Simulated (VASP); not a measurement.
Run report: Ni₂Si₁₂H, workfunction calculation (part 1 of 2)

- system: Ni₂Si₁₂H (interface cell, 15 atoms in the cell)
- method: Kohn-Sham DFT of a periodic cell, PBEsol, VASP PAW PBE potentials, recommended (VASP 6.6.1)

The run did not end well.

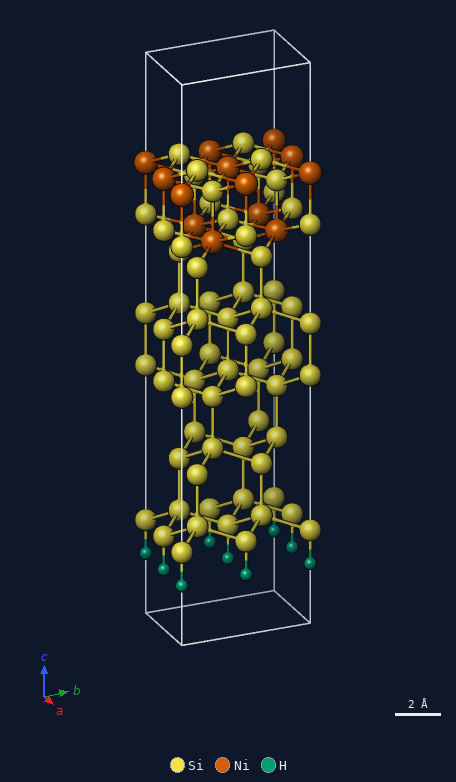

The structure as given in the input (ball-and-stick view of the 2 × 2 repeat of the cell, with the vacuum cut short, seen slightly off an axis).

**INCAR**
```
SYSTEM = Si12Ni2H
PREC     = Accurate       ! precision mode
ENCUT    = 520            ! plane-wave cutoff, eV
EDIFF    = 1E-6           ! SCF threshold, eV
ISMEAR   = 1              ! smearing method
SIGMA    = 0.1            ! smearing width, eV
LREAL    = .FALSE.        ! projectors in reciprocal space
LASPH    = .TRUE.         ! aspherical terms in the spheres
NELM     = 120            ! most SCF steps
ALGO     = Normal         ! electronic algorithm
ISIF     = 2              ! what is computed and relaxed
LWAVE    = .FALSE.        ! write WAVECAR
LCHARG   = .TRUE.         ! write CHGCAR
LDIPOL   = .TRUE.       
IDIPOL   = 3            
DIPOL    = 0.5 0.5 0.524
GGA      = PS             ! functional
LELF     = .TRUE.         ! ELF
LVHAR    = .TRUE.       
LVACPOTAV= .TRUE.       
KPAR     = 4
```

**KPOINTS**
```
Automatic mesh
0
G
  10 10 1
  0 0 0
```

**POSCAR**
```
Si12Ni2H                                
1.0
    3.8436203400      0.0000000000      0.0000000000
   -1.9218101200      3.3286729000      0.0000000000
    0.0000000000      0.0000000000     30.5182783600
  Si              Ni              H             
    12     2     1
Direct
     0.0000000000000000    0.0000000000000000    0.2463141417297172
     0.6666669999999968    0.3333330000000032    0.2712424643318396
     0.6666669999999968    0.3333330000000032    0.3482006644540558
     0.3333330000000032    0.6666669999999968    0.3737868443053664
     0.3333330000000032    0.6666669999999968    0.4508411874510427
     0.0000000000000000    0.0000000000000000    0.4764171980375783
     0.0000000000000000    0.0000000000000000    0.5536341964126721
     0.6666669999999968    0.3333330000000032    0.5789253410682198
     0.6666669999999968    0.3333330000000032    0.6557111270820131
     0.0000000000000000    0.0000000000000000    0.7003376784995891
     0.3333340000000007    0.6666659999999993    0.7557256819554581
     0.6666669999999968    0.3333330000000032    0.8000642751513405
     0.3333340000000007    0.6666659999999993    0.6806786254523992
     0.0000000000000000    1.0000000000000000    0.7770188891627446
     0.0000000000000000    0.0000000000000000    0.1969142149059709
```

Launch command:
```bash
cat potpaw_PBE.64/Si/POTCAR potpaw_PBE.64/Ni/POTCAR potpaw_PBE.64/H/POTCAR > POTCAR
mpirun -np 4 vasp_std > vasp.out
```

**OSZICAR**
```
N       E                     dE             d eps       ncg     rms          rms(c)
DAV:   1     0.378692264677E+03    0.37869E+03   -0.26088E+04  1176   0.137E+03
DAV:   2    -0.492928621088E+02   -0.42799E+03   -0.41300E+03  1302   0.281E+02
DAV:   3    -0.895055760178E+02   -0.40213E+02   -0.39496E+02  1478   0.987E+01
DAV:   4    -0.911245094831E+02   -0.16189E+01   -0.16090E+01  1624   0.201E+01
DAV:   5    -0.911972430361E+02   -0.72734E-01   -0.72663E-01  1856   0.380E+00    0.256E+01
DAV:   6    -0.101961220135E+03   -0.10764E+02   -0.21907E+02  1732   0.186E+02    0.420E+01
DAV:   7    -0.107339136868E+03   -0.53779E+01   -0.20437E+02  1784   0.153E+02    0.160E+01
DAV:   8    -0.178305584132E+03   -0.70966E+02   -0.15714E+03  2268   0.163E+02    0.595E+01
DAV:   9    -0.116011270472E+03    0.62294E+02   -0.29013E+02  1646   0.881E+01    0.298E+01
DAV:  10    -0.803222420271E+02    0.35689E+02   -0.31473E+02  1916   0.104E+02    0.900E+00
DAV:  11    -0.864735155517E+02   -0.61513E+01   -0.67196E+01  1550   0.325E+01    0.936E+00
DAV:  12    -0.867400278241E+02   -0.26651E+00   -0.11998E+01  1696   0.465E+01    0.899E+00
DAV:  13    -0.860424324962E+02    0.69760E+00   -0.25790E+00  1760   0.194E+01    0.646E+00
DAV:  14    -0.860394434222E+02    0.29891E-02   -0.26568E-01  1664   0.290E+00    0.612E+00
DAV:  15    -0.859810693881E+02    0.58374E-01   -0.34327E-02  1816   0.229E+00    0.556E+00
DAV:  16    -0.857417821746E+02    0.23929E+00   -0.56692E-01  1728   0.759E+00    0.394E+00
DAV:  17    -0.857295357616E+02    0.12246E-01   -0.40094E-01  1712   0.679E+00    0.372E+00
DAV:  18    -0.857406054804E+02   -0.11070E-01   -0.86048E-02  1398   0.146E+00    0.377E+00
DAV:  19    -0.857409526599E+02   -0.34718E-03   -0.27281E-03  1904   0.535E-01    0.373E+00
DAV:  20    -0.857409416127E+02    0.11047E-04   -0.33591E-04  1476   0.108E-01    0.373E+00
DAV:  21    -0.857409264716E+02    0.15141E-04   -0.59045E-05  1936   0.536E-02    0.371E+00
DAV:  22    -0.857487816592E+02   -0.78552E-02   -0.10635E-02  1496   0.769E-01    0.399E+00
DAV:  23    -0.857503125520E+02   -0.15309E-02   -0.18978E-03  1592   0.251E-01    0.407E+00
DAV:  24    -0.857516516727E+02   -0.13391E-02   -0.15268E-04  1808   0.953E-02    0.412E+00
DAV:  25    -0.857560192364E+02   -0.43676E-02   -0.18824E-02  1440   0.950E-01    0.400E+00
DAV:  26    -0.857124487417E+02    0.43570E-01   -0.31567E-02  1760   0.197E+00    0.313E+00
DAV:  27    -0.857008464022E+02    0.11602E-01   -0.89728E-02  1616   0.223E+00    0.324E+00
DAV:  28    -0.856613653245E+02    0.39481E-01   -0.38481E-02  1456   0.110E+00    0.164E+00
DAV:  29    -0.856499309689E+02    0.11434E-01   -0.96873E-03  1592   0.544E-01    0.124E+00
DAV:  30    -0.856371334606E+02    0.12798E-01   -0.78179E-03  1624   0.630E-01    0.951E-01
DAV:  31    -0.856298255051E+02    0.73080E-02   -0.34698E-02  1508   0.115E+00    0.155E+00
DAV:  32    -0.856395460048E+02   -0.97205E-02   -0.25133E-02  1412   0.784E-01    0.229E+00
DAV:  33    -0.856331541201E+02    0.63919E-02   -0.60330E-03  1776   0.836E-01    0.202E+00
DAV:  34    -0.856258249303E+02    0.73292E-02   -0.95996E-03  1688   0.707E-01    0.119E+00
DAV:  35    -0.856225377442E+02    0.32872E-02   -0.60792E-03  1728   0.640E-01    0.512E-01
DAV:  36    -0.856228675241E+02   -0.32978E-03   -0.35210E-03  1696   0.390E-01    0.340E-01
DAV:  37    -0.856237161004E+02   -0.84858E-03   -0.17862E-03  1406   0.281E-01    0.498E-01
DAV:  38    -0.856232917277E+02    0.42437E-03   -0.18294E-04  1576   0.127E-01    0.429E-01
DAV:  39    -0.856224825937E+02    0.80913E-03   -0.13851E-03  1656   0.292E-01    0.184E-01
DAV:  40    -0.856224722347E+02    0.10359E-04   -0.13035E-03  1496   0.190E-01    0.138E-01
DAV:  41    -0.856224862190E+02   -0.13984E-04   -0.19583E-04  1532   0.973E-02    0.160E-01
DAV:  42    -0.856225049742E+02   -0.18755E-04   -0.65809E-05  1646   0.700E-02    0.128E-01
DAV:  43    -0.856225754220E+02   -0.70448E-04   -0.10659E-04  1608   0.791E-02    0.891E-02
DAV:  44    -0.856225510276E+02    0.24394E-04   -0.59052E-05  1574   0.558E-02    0.706E-02
DAV:  45    -0.856225283805E+02    0.22647E-04   -0.31839E-05  1912   0.491E-02    0.571E-02
DAV:  46    -0.856225398154E+02   -0.11435E-04   -0.50699E-05  1640   0.558E-02    0.575E-02
DAV:  47    -0.856225577350E+02   -0.17920E-04   -0.33616E-05  1712   0.563E-02    0.198E-02
DAV:  48    -0.856225665943E+02   -0.88594E-05   -0.16751E-05  1648   0.324E-02    0.181E-02
DAV:  49    -0.856225690749E+02   -0.24806E-05   -0.90818E-06  1576   0.260E-02    0.311E-02
DAV:  50    -0.856225692457E+02   -0.17079E-06   -0.31608E-06  1152   0.264E-02
   1 F= -.85622569E+02 E0= -.85622845E+02  d E =0.826176E-03
```

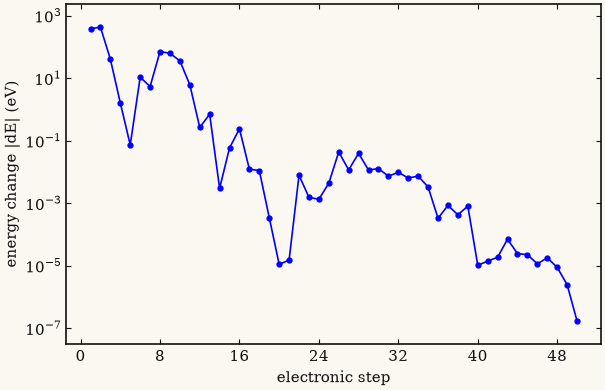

Convergence of the self-consistent field: energy change |dE| against the electronic step. It takes 50 electronic steps. The density is held fixed in the first few steps, and dE rises again when its update begins.

**Parts of OUTCAR**
```
SYSTEM = Si12Ni2H
   PREC = Accurate
   ENCUT = 520
   EDIFF = 1E-6
   ISMEAR = 1
   LREAL = .FALSE.
   LASPH = .TRUE.
   NELM = 120
   ISIF = 2
   GGA = PS

 ion  position               nearest neighbor table
   1  0.000  0.000  0.246-  15 1.51   2 2.35   2 2.35   2 2.35
   2  0.667  0.333  0.271-   1 2.35   1 2.35   1 2.35   3 2.35
   3  0.667  0.333  0.348-   2 2.35   4 2.35   4 2.35   4 2.35
   4  0.333  0.667  0.374-   5 2.35   3 2.35   3 2.35   3 2.35
   5  0.333  0.667  0.451-   4 2.35   6 2.35   6 2.35   6 2.35
   6  0.000  0.000  0.476-   5 2.35   5 2.35   5 2.35   7 2.36
   7  0.000  0.000  0.554-   8 2.35   8 2.35   8 2.35   6 2.36
   8  0.667  0.333  0.579-   9 2.34   7 2.35   7 2.35   7 2.35
   9  0.667  0.333  0.656-   8 2.34  13 2.35  13 2.35  13 2.35  10 2.60  10 2.60  10 2.60
  10  0.000  0.000  0.700-  13 2.30  13 2.30  13 2.30  14 2.34   9 2.60   9 2.60   9 2.60  11 2.79
                            11 2.79  11 2.79
  11  0.333  0.667  0.756-  13 2.29  14 2.31  14 2.31  14 2.31  12 2.60  12 2.60  12 2.60  10 2.79
                            10 2.79  10 2.79
  12  0.667  0.333  0.800-  14 2.33  14 2.33  14 2.33  11 2.60  11 2.60  11 2.60
  13  0.333  0.667  0.681-  11 2.29  10 2.30  10 2.30  10 2.30   9 2.35   9 2.35   9 2.35
  14  0.000  0.000  0.777-  11 2.31  11 2.31  11 2.31  12 2.33  12 2.33  12 2.33  10 2.34
  15  0.000  0.000  0.197-   1 1.51

  LATTYP: Found a hexagonal cell.
 ALAT       =     3.8436203400
 C/A-ratio  =     7.9399825322

  Lattice vectors:

 A1 = (   3.8436203400,   0.0000000000,   0.0000000000)
 A2 = (  -1.9218101200,   3.3286729000,   0.0000000000)
 A3 = (   0.0000000000,   0.0000000000,  30.5182783600)

Analysis of symmetry for initial positions (statically):
=====================================================================
 Subroutine PRICEL returns:
 Original cell was already a primitive cell.

 Routine SETGRP: Setting up the symmetry group for a
 hexagonal supercell.

 Subroutine GETGRP returns: Found  6 space group operations
 (whereof  6 operations were pure point group operations)
 out of a pool of 24 trial point group operations.

The static configuration has the point symmetry C_3v.

Analysis of symmetry for dynamics (positions and initial velocities):
=====================================================================
 Subroutine PRICEL returns:
 Original cell was already a primitive cell.

 Routine SETGRP: Setting up the symmetry group for a
 hexagonal supercell.

 Subroutine GETGRP returns: Found  6 space group operations
 (whereof  6 operations were pure point group operations)
 out of a pool of 24 trial point group operations.

The dynamic configuration has the point symmetry C_3v.

 Subroutine INISYM returns: Found  6 space group operations
 (whereof  6 operations are pure point group operations),
 and found     1 'primitive' translations

----------------------------------------------------------------------------------------

                                     Primitive cell

  volume of cell :     390.4556

  direct lattice vectors                    reciprocal lattice vectors
     3.843620340  0.000000000  0.000000000     0.260171378  0.150210009  0.000000000
    -1.921810120  3.328672900  0.000000000     0.000000000  0.300420026  0.000000000
     0.000000000  0.000000000 30.518278360     0.000000000  0.000000000  0.032767248

  length of vectors
     3.843620340  3.843620352 30.518278360     0.300420027  0.300420026  0.032767248

  position of ions in fractional coordinates (direct lattice)
     0.000000000  0.000000000  0.246314142
     0.666667000  0.333333000  0.271242464
     0.666667000  0.333333000  0.348200664
     0.333333000  0.666667000  0.373786844
     0.333333000  0.666667000  0.450841187
     0.000000000  0.000000000  0.476417198
     0.000000000  0.000000000  0.553634196
     0.666667000  0.333333000  0.578925341
     0.666667000  0.333333000  0.655711127
     0.000000000  0.000000000  0.700337678
     0.333334000  0.666666000  0.755725682
     0.666667000  0.333333000  0.800064275
     0.333334000  0.666666000  0.680678625
     0.000000000  0.000000000  0.777018889
     0.000000000  0.000000000  0.196914215

  ion indices of the primitive-cell ions
   primitive index   ion index
                 1           1
                 2           2
                 3           3
                 4           4
                 5           5
                 6           6
                 7           7
                 8           8
                 9           9
                10          10
                11          11
                12          12
                13          13
                14          14
                15          15

----------------------------------------------------------------------------------------

 KPOINTS: Automatic mesh

Automatic generation of k-mesh.
 Grid dimensions read from file:
 generate k-points for:   10   10    1

 Generating k-lattice:

  Cartesian coordinates                     Fractional coordinates (reciprocal lattice)
     0.026017138  0.015021001  0.000000000     0.100000000  0.000000000  0.000000000
     0.000000000  0.030042003  0.000000000     0.000000000  0.100000000  0.000000000
     0.000000000  0.000000000  0.032767248     0.000000000  0.000000000  1.000000000

  Length of vectors
     0.030042003  0.030042003  0.032767248

  Shift w.r.t. Gamma in fractional coordinates (k-lattice)
     0.000000000  0.000000000  0.000000000

 Subroutine IBZKPT returns following result:
 ===========================================

 Found     14 irreducible k-points:

 Following reciprocal coordinates:
            Coordinates               Weight
  0.000000  0.000000  0.000000      1.000000
  0.100000  0.000000  0.000000      6.000000
  0.200000  0.000000  0.000000      6.000000
  0.300000 -0.000000  0.000000      6.000000
  0.400000 -0.000000  0.000000      6.000000
  0.500000 -0.000000  0.000000      3.000000
  0.100000  0.100000  0.000000      6.000000
  0.200000  0.100000  0.000000     12.000000
  0.300000  0.100000  0.000000     12.000000
  0.400000  0.100000  0.000000     12.000000
  0.200000  0.200000  0.000000      6.000000
  0.300000  0.200000  0.000000     12.000000
  0.400000  0.200000  0.000000      6.000000
  0.300000  0.300000  0.000000      6.000000
```

The VASP run behind this lasted 3.5 min of wall time on 4 MPI ranks of AMD EPYC 9R45 (Zen 5). The host was shared with other jobs, which can slow a run.
